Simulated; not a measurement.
**Run report: SnH4SCl2O, nudged elastic band**

- system: SnH4SCl2O
- method: RKS BHLYP-D4/def2-SVP

One setting was made poor on purpose. It belongs to a series of runs on one base structure; here: band between the two ends. Figures and captions count atoms from 1; the log counts them from 0 in places.

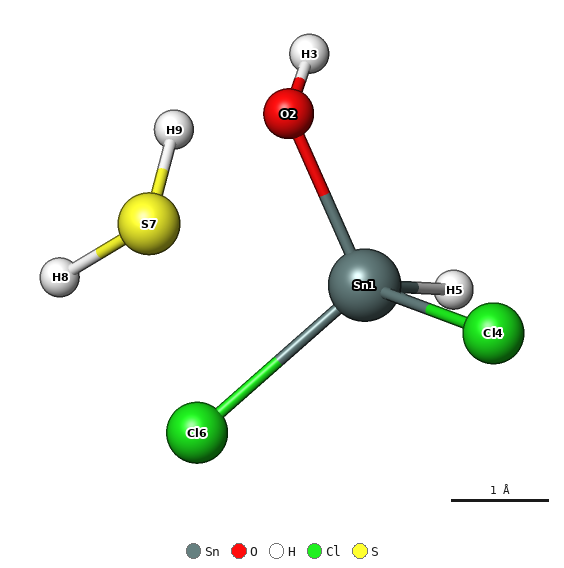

The structure as given in the input (ball-and-stick view, seen at a tilt; atoms are numbered from 1 in the order of the input). Sticks mark near contacts. Bond lengths as drawn: Cl–Sn 2.32 to 2.33 Å, H–O 0.96 Å, H–S 1.34 Å, H–Sn 1.70 Å and O–Sn 1.96 Å.

Input
```yaml
crystal:
  periodic: [false, false, false]
  atoms:
    - { symbol: Sn, position_ang: [-0.168901, 0.145435, -0.053198] }
    - { symbol: O, position_ang: [-0.155479, -0.151176, 1.88876] }
    - { symbol: H, position_ang: [-0.685073, 0.46996, 2.387662] }
    - { symbol: Cl, position_ang: [1.997073, 0.509593, -0.793906] }
    - { symbol: H, position_ang: [-1.138587, 1.484403, -0.435751] }
    - { symbol: Cl, position_ang: [-1.062988, -1.754194, -1.059509] }
    - { symbol: S, position_ang: [1.734636, -2.762997, 1.34708] }
    - { symbol: H, position_ang: [0.627599, -3.443935, 1.020291] }
    - { symbol: H, position_ang: [1.068022, -1.934387, 2.165171] }
basis:
  gaussian: { orbitals: def2-SVP }
hamiltonian:
  xc: { name: BHLYP }
  dispersion: d4
neb:
  order_check: false
  images: 2
  f_tol: 0.03
  max_iterations: 60
  climbing: false
  final_atoms:
    - { symbol: Sn, position_ang: [0.48403219, -0.41356872, -0.01465595] }
    - { symbol: O, position_ang: [-0.63856604, -0.34990537, 2.32334297] }
    - { symbol: H, position_ang: [-1.54293527, -0.59041733, 2.10945194] }
    - { symbol: Cl, position_ang: [1.45164915, -0.66271439, -2.158384] }
    - { symbol: H, position_ang: [0.65547326, 1.22143654, 0.36124749] }
    - { symbol: Cl, position_ang: [-1.76910051, -0.98105735, -0.45298065] }
    - { symbol: S, position_ang: [1.6392872, -2.13123454, 1.19221797] }
    - { symbol: H, position_ang: [2.29401199, -2.56398003, 0.1056068] }
    - { symbol: H, position_ang: [-0.35754999, -0.96585682, 3.00075343] }
  initial_path:
    images:
      - { positions_ang: [[-0.168901, 0.145435, -0.053198], [-0.155479, -0.151176, 1.88876], [-0.685073, 0.46996, 2.387662], [1.997073, 0.509593, -0.793906], [-1.138587, 1.484403, -0.435751], [-1.062988, -1.754194, -1.059509], [1.734636, -2.762997, 1.34708], [0.627599, -3.443935, 1.020291], [1.068022, -1.934387, 2.165171]] }
      - { positions_ang: [[-0.06438483, 0.04685816, -0.0167534], [-0.05048465, -0.05182679, 2.17053708], [-0.83017763, -0.0380282, 2.56529051], [2.16930357, 0.18237767, -0.8079209], [-0.94514754, 1.43450632, -0.52724562], [-1.1100875, -1.90451646, -0.88246522], [1.54056114, -2.36128514, 1.02024989], [0.65490895, -3.36201163, 0.83644093], [0.8518105, -1.38337193, 2.10846671]] }
      - { positions_ang: [[0.15325957, -0.13947641, -0.00390604], [-0.21151367, -0.11806991, 2.31539807], [-1.11613172, -0.39148731, 2.47255383], [1.98749562, -0.20839147, -1.2627469], [-0.34712745, 1.34685083, -0.26157945], [-1.34545834, -1.64680424, -0.6802891], [1.50877821, -2.15069765, 0.96862922], [1.21037994, -3.06869331, 0.5315462], [0.37661984, -1.06052853, 2.38699419]] }
      - { positions_ang: [[0.48403219, -0.41356872, -0.01465595], [-0.63856604, -0.34990537, 2.32334297], [-1.54293527, -0.59041733, 2.10945194], [1.45164915, -0.66271439, -2.158384], [0.65547326, 1.22143654, 0.36124749], [-1.76910051, -0.98105735, -0.45298065], [1.6392872, -2.13123454, 1.19221797], [2.29401199, -2.56398003, 0.1056068], [-0.35754999, -0.96585682, 3.00075343]] }
```

Run on 4 threads of Arm Neoverse V1, 24 GiB of memory available, shared host.

Launch command:
```bash
dft run input.yaml --threads 4 --pin off --max-ram 5120MiB --backend cpu --events-out ev --progress --plain --runs-dir out
```

What the program printed
```
Engine: dft, aarch64-unknown-linux-gnu
Functional definition: BHLYP
  parameter a = 0.5
  exchange = (1 - a)*b88_x + a*exact_x
  correlation = lyp_c
1242 factors; integrals over basis functions are off by at most 4.3e-4 eV
mean field evaluation 1: about -43806.3215 eV, gradient 4.7e1 eV
mean field evaluation 2: about -43802.5866 eV, gradient 6.5e1 eV
mean field evaluation 4: about -43810.7261 eV, gradient 2.0e0 eV
mean field evaluation 8: about -43810.7417 eV, gradient 9.1e-2 eV
mean field -43810.74176787 eV, -1610.0150639817 hartree, gradient 5.4e-5 eV, S^2 0.000000; 0 other end points of the search recorded, 0 dependent functions left out
the calculation of the forces begins
reference -43810.74194938 eV, -1610.0150706524 hartree; 42, 42 occupied and 72, 72 virtual orbitals, 1242 factors
1246 factors; integrals over basis functions are off by at most 8.9e-4 eV
mean field evaluation 16: about -43808.2533 eV, gradient 4.1e1 eV
mean field -43811.61398041 eV, -1610.0471172017 hartree, gradient 5.4e-5 eV, S^2 0.000000; 0 other end points of the search recorded, 0 dependent functions left out
[... from here on the field's lines of each further geometry are left out, up to the last ...]
NEB iter   1: max|band force component| = 1.546e1 eV/Å  barrier→ = 3.3143 eV  barrier← = 4.2085 eV  Δτ_max = 0.2000 Å  (100 SCF iters)
NEB iter   2: max|band force component| = 4.769e0 eV/Å  barrier→ = 0.6184 eV  barrier← = 1.5126 eV  Δτ_max = 0.1935 Å  (66 SCF iters)
NEB iter   3: max|band force component| = 1.788e0 eV/Å  barrier→ = 0.5247 eV  barrier← = 1.4189 eV  Δτ_max = 0.2000 Å  (58 SCF iters)
NEB iter   4: max|band force component| = 9.686e-1 eV/Å  barrier→ = 0.5566 eV  barrier← = 1.4508 eV  Δτ_max = 0.1981 Å  (58 SCF iters)
NEB iter   5: max|band force component| = 5.177e-1 eV/Å  barrier→ = 0.4467 eV  barrier← = 1.3409 eV  Δτ_max = 0.2000 Å  (56 SCF iters)
NEB iter   6: max|band force component| = 6.622e-1 eV/Å  barrier→ = 0.3843 eV  barrier← = 1.2785 eV  Δτ_max = 0.0995 Å  (57 SCF iters)
NEB iter   7: max|band force component| = 4.055e-1 eV/Å  barrier→ = 0.3450 eV  barrier← = 1.2392 eV  Δτ_max = 0.1012 Å  (58 SCF iters)
NEB iter   8: max|band force component| = 3.348e-1 eV/Å  barrier→ = 0.3117 eV  barrier← = 1.2060 eV  Δτ_max = 0.1000 Å  (57 SCF iters)
NEB iter   9: max|band force component| = 4.094e-1 eV/Å  barrier→ = 0.2847 eV  barrier← = 1.1790 eV  Δτ_max = 0.0499 Å  (56 SCF iters)
NEB iter  10: max|band force component| = 2.694e-1 eV/Å  barrier→ = 0.2606 eV  barrier← = 1.1548 eV  Δτ_max = 0.0505 Å  (57 SCF iters)
NEB iter  11: max|band force component| = 1.745e-1 eV/Å  barrier→ = 0.2349 eV  barrier← = 1.1291 eV  Δτ_max = 0.0499 Å  (58 SCF iters)
NEB iter  12: max|band force component| = 1.469e-1 eV/Å  barrier→ = 0.2116 eV  barrier← = 1.1058 eV  Δτ_max = 0.0496 Å  (56 SCF iters)
NEB iter  13: max|band force component| = 1.421e-1 eV/Å  barrier→ = 0.1907 eV  barrier← = 1.0850 eV  Δτ_max = 0.0503 Å  (58 SCF iters)
NEB iter  14: max|band force component| = 1.530e-1 eV/Å  barrier→ = 0.1670 eV  barrier← = 1.0612 eV  Δτ_max = 0.0503 Å  (57 SCF iters)
NEB iter  15: max|band force component| = 1.358e-1 eV/Å  barrier→ = 0.1492 eV  barrier← = 1.0434 eV  Δτ_max = 0.0503 Å  (58 SCF iters)
NEB iter  16: max|band force component| = 1.492e-1 eV/Å  barrier→ = 0.1299 eV  barrier← = 1.0242 eV  Δτ_max = 0.0502 Å  (57 SCF iters)
NEB iter  17: max|band force component| = 1.209e-1 eV/Å  barrier→ = 0.1169 eV  barrier← = 1.0111 eV  Δτ_max = 0.0501 Å  (57 SCF iters)
NEB iter  18: max|band force component| = 1.059e-1 eV/Å  barrier→ = 0.1018 eV  barrier← = 0.9960 eV  Δτ_max = 0.0505 Å  (57 SCF iters)
NEB iter  19: max|band force component| = 9.951e-2 eV/Å  barrier→ = 0.0882 eV  barrier← = 0.9824 eV  Δτ_max = 0.0505 Å  (57 SCF iters)
NEB iter  20: max|band force component| = 9.620e-2 eV/Å  barrier→ = 0.0761 eV  barrier← = 0.9704 eV  Δτ_max = 0.0501 Å  (57 SCF iters)
NEB iter  21: max|band force component| = 9.980e-2 eV/Å  barrier→ = 0.0667 eV  barrier← = 0.9609 eV  Δτ_max = 0.1005 Å  (59 SCF iters)
NEB iter  22: max|band force component| = 7.487e-2 eV/Å  barrier→ = 0.0508 eV  barrier← = 0.9450 eV  Δτ_max = 0.1002 Å  (59 SCF iters)
NEB iter  23: max|band force component| = 9.715e-2 eV/Å  barrier→ = 0.0399 eV  barrier← = 0.9341 eV  Δτ_max = 0.0502 Å  (57 SCF iters)
NEB iter  24: max|band force component| = 6.882e-2 eV/Å  barrier→ = 0.0353 eV  barrier← = 0.9295 eV  Δτ_max = 0.0501 Å  (57 SCF iters)
the calculation of the forces begins
reference -43810.76206200 eV, -1610.0158097776 hartree; 42, 42 occupied and 72, 72 virtual orbitals, 1244 factors
1242 factors; integrals over basis functions are off by at most 3.2e-4 eV
mean field evaluation 416: about -43810.7542 eV, gradient 5.8e-2 eV
mean field -43810.76028939 eV, -1610.0157446354 hartree, gradient 1.2e-5 eV, S^2 0.000000; 1 other end points of the search recorded, 0 dependent functions left out
the calculation of the forces begins
reference -43810.76047640 eV, -1610.0157515078 hartree; 42, 42 occupied and 72, 72 virtual orbitals, 1242 factors
NEB iter  25: max|band force component| = 2.995e-2 eV/Å  barrier→ = 0.0321 eV  barrier← = 0.9263 eV  Δτ_max = 0.0000 Å  (109 SCF iters)
```

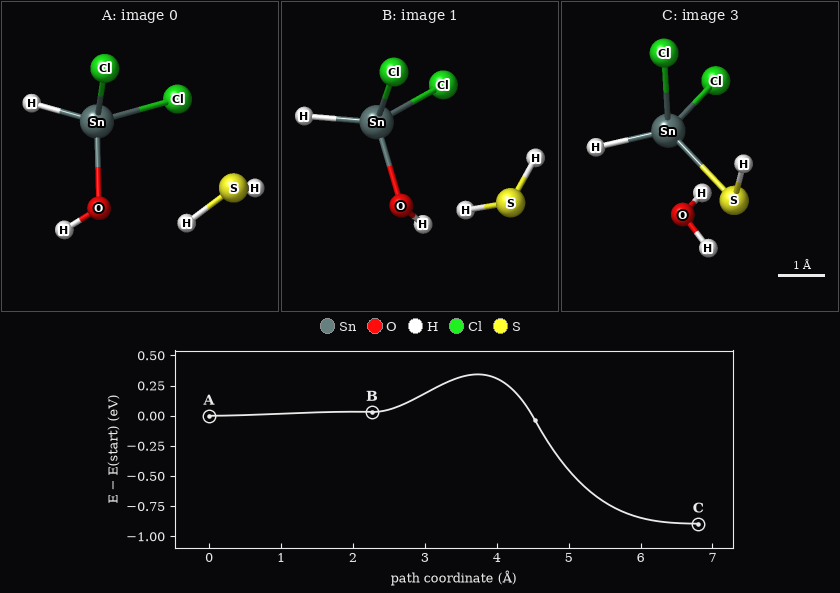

Images of the last band (counted from 0; ball-and-stick, seen at a tilt) above the energy along the path; the line is a cubic interpolation that uses the forces. The highest image is number 1, 0.032 eV above the start and 0.926 eV above the end; the end lies 0.894 eV below the start. The path is 6.80 Å long. The band converged in 25 iterations.

```
Total energy: -43811.12463454 eV, -1610.0291340726 hartree
Atom 0 at    -0.356090     0.318474    -0.148497 Å, force    -0.007167     0.002163     0.004524 eV/Å
Atom 1 at    -0.253714    -0.137294     1.756057 Å, force    -0.006293     0.015643    -0.002771 eV/Å
Atom 2 at    -1.036320    -0.552419     2.118266 Å, force     0.008743    -0.033264    -0.004136 eV/Å
Atom 3 at     1.713225    -0.249424    -1.020841 Å, force     0.008167    -0.009904    -0.007976 eV/Å
Atom 4 at    -0.730417     1.942311    -0.421227 Å, force     0.006107     0.002847    -0.003506 eV/Å
Atom 5 at    -1.955568    -1.108633    -1.065419 Å, force    -0.008916     0.008727     0.006253 eV/Å
Atom 6 at     2.097976    -2.712954     2.089079 Å, force    -0.019634     0.007741     0.007933 eV/Å
Atom 7 at     1.466280    -3.282700     1.053587 Å, force     0.009941     0.008053    -0.003298 eV/Å
Atom 8 at     1.270930    -1.654659     2.105594 Å, force     0.009050    -0.002006     0.002976 eV/Å
Dipole moment:    -0.622111     0.531587    -0.106208 e Å
this run last wrote the band of iteration 25 to [file]
```

The last band as extended XYZ (Å, eV, eV/Å)
```
9
Properties=species:S:1:pos:R:3:forces:R:3 image=0 energy=-43811.15658
Sn   -0.1689    0.1454   -0.0532   -0.0176  -0.0109  -0.0006
O    -0.1555   -0.1512    1.8888   -0.0008   0.0046   0.0069
H    -0.6851    0.4700    2.3877    0.0052  -0.0007  -0.0090
Cl    1.9971    0.5096   -0.7939    0.0104   0.0035  -0.0013
H    -1.1386    1.4844   -0.4358   -0.0007   0.0006   0.0011
Cl   -1.0630   -1.7542   -1.0595    0.0051   0.0058   0.0034
S     1.7346   -2.7630    1.3471   -0.0067  -0.0114  -0.0102
H     0.6276   -3.4439    1.0203    0.0099   0.0049   0.0019
H     1.0680   -1.9344    2.1652   -0.0047   0.0036   0.0077
9
Properties=species:S:1:pos:R:3:forces:R:3 image=1 energy=-43811.12445
Sn   -0.3561    0.3185   -0.1485   -0.0072   0.0022   0.0045
O    -0.2537   -0.1373    1.7561   -0.0063   0.0156  -0.0028
H    -1.0363   -0.5524    2.1183    0.0087  -0.0333  -0.0041
Cl    1.7132   -0.2494   -1.0208    0.0082  -0.0099  -0.0080
H    -0.7304    1.9423   -0.4212    0.0061   0.0028  -0.0035
Cl   -1.9556   -1.1086   -1.0654   -0.0089   0.0087   0.0063
S     2.0980   -2.7130    2.0891   -0.0196   0.0077   0.0079
H     1.4663   -3.2827    1.0536    0.0099   0.0081  -0.0033
H     1.2709   -1.6547    2.1056    0.0091  -0.0020   0.0030
9
Properties=species:S:1:pos:R:3:forces:R:3 image=2 energy=-43811.19448
Sn    0.2916   -0.2443   -0.0443    0.4373  -0.3829   0.0625
O    -0.2791   -0.3001    2.1854   -0.0404  -0.1572   0.3076
H    -1.1735   -0.5943    2.3624   -0.0837  -0.0404   0.1583
Cl    1.8877   -0.2149   -1.7554    0.1282   0.0605  -0.4892
H    -0.2151    1.4027   -0.0430    0.3302  -0.3706   0.2765
Cl   -1.6642   -1.3315   -0.7889    0.2182  -0.1579   0.1718
S     1.8037   -1.9881    1.2986   -0.2164   0.4981  -0.5565
H     1.2106   -3.1185    0.8818   -0.1487   0.1390  -0.1256
H     0.3545   -1.0485    2.3699   -0.6246   0.4114   0.1946
9
Properties=species:S:1:pos:R:3:forces:R:3 image=3 energy=-43812.05080
Sn    0.4840   -0.4136   -0.0147   -0.0076   0.0115   0.0126
O    -0.6386   -0.3499    2.3233   -0.0199  -0.0199   0.0145
H    -1.5429   -0.5904    2.1095    0.0145   0.0097  -0.0108
Cl    1.4516   -0.6627   -2.1584    0.0015  -0.0005  -0.0049
H     0.6555    1.2214    0.3612   -0.0053  -0.0209   0.0005
Cl   -1.7691   -0.9811   -0.4530    0.0073   0.0033  -0.0008
S     1.6393   -2.1312    1.1922   -0.0095   0.0061   0.0086
H     2.2940   -2.5640    0.1056    0.0102  -0.0063  -0.0139
H    -0.3575   -0.9659    3.0008    0.0089   0.0170  -0.0057
```

Key numbers

```json
{"quantity": "outcome", "value": "converged"}
{"quantity": "highest image above the start", "value": "0.032 eV"}
{"quantity": "highest image above the end", "value": "0.926 eV"}
{"quantity": "wall time", "value": "1.8 min (CPU time 6.8 min)"}
{"quantity": "peak memory", "value": "0.32 GiB"}
```

Remarks

A deliberately poor setting: few images. Whether the highest image is a saddle point, and of what order, was not checked.
